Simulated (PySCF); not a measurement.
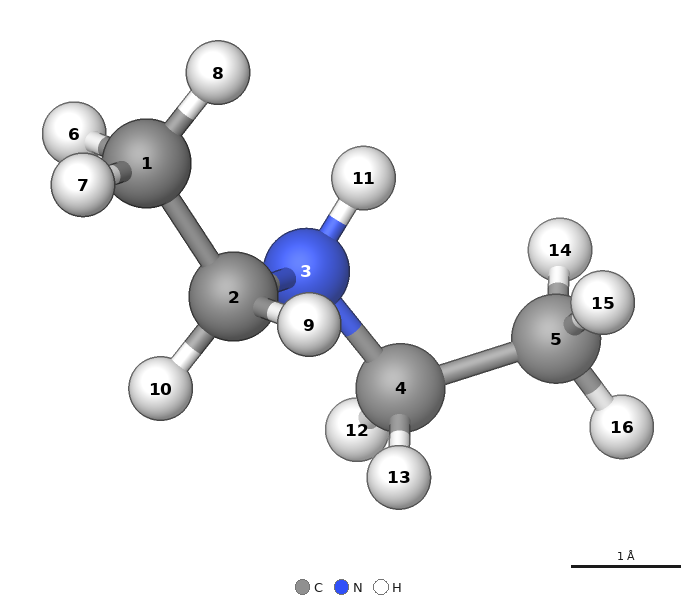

The view is orthographic, and the bar gives the scale. Geometry: an image of a reaction path computed with GFN2-xTB, not a minimum.

Reconstruct the coordinates (Å) as seen: x to the right, y up, z towards the viewer, origin at the mean of the atomic positions.

```xyz
16
C4H11N
C   -1.76   1.16   1.21
C   -0.96  -0.07   0.82
N   -0.28   0.16  -0.44
C    0.59  -0.92  -0.89
C    2.03  -0.46  -1.10
H   -2.43   1.44   0.40
H   -2.35   0.97   2.10
H   -1.10   2.00   1.41
H   -0.26  -0.33   1.64
H   -1.63  -0.92   0.68
H    0.25   1.03  -0.38
H    0.19  -1.30  -1.84
H    0.57  -1.74  -0.17
H    2.06   0.36  -1.81
H    2.46  -0.12  -0.15
H    2.63  -1.27  -1.48
```

Cost: the PBE0/pcSseg-1 NMR shielding run behind this (16 atoms in its input) took 30 s on one thread (processor not recorded).
